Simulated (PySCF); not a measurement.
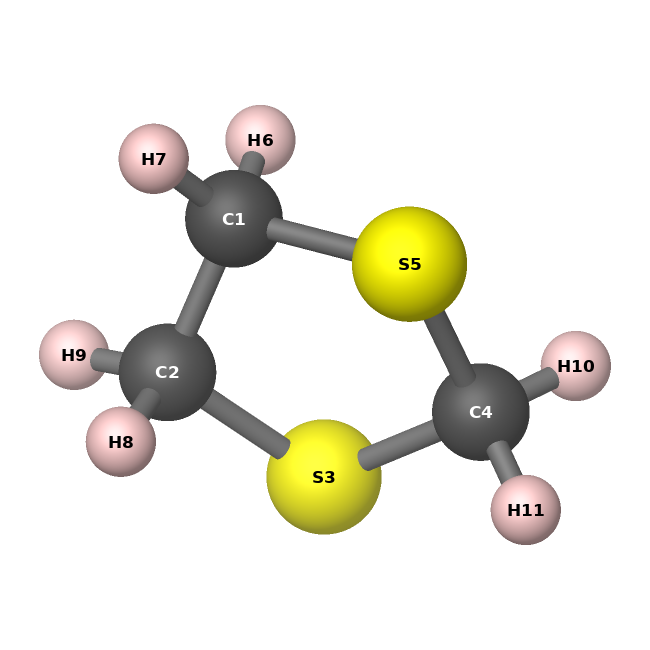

The geometry was computed by an optimisation with PBE0-D3(BJ)/def2-SVP. No frequency run is at hand to confirm it as a minimum. Level of theory: delta-SCF UKS SCAN, pcX-2 on the ionised atom, pcseg-1 elsewhere, spin-free X2C (PySCF 2.14.0).

Give the core-electron binding energies (to vacuum; p and d levels without spin–orbit splitting) of C1 1s, S3 1s, S3 2p, C4 1s.

```
atom  level  binding energy (eV)
  C1     1s                291.6
  S3     1s               2477.0
  S3     2p                169.7
  C4     1s                291.7
```

Run time: the PySCF run behind this (11 atoms in its input) took 25 s (wall time) on one thread of Arm Neoverse V2, with a peak memory of 0.59 GiB. The host was shared with other jobs.
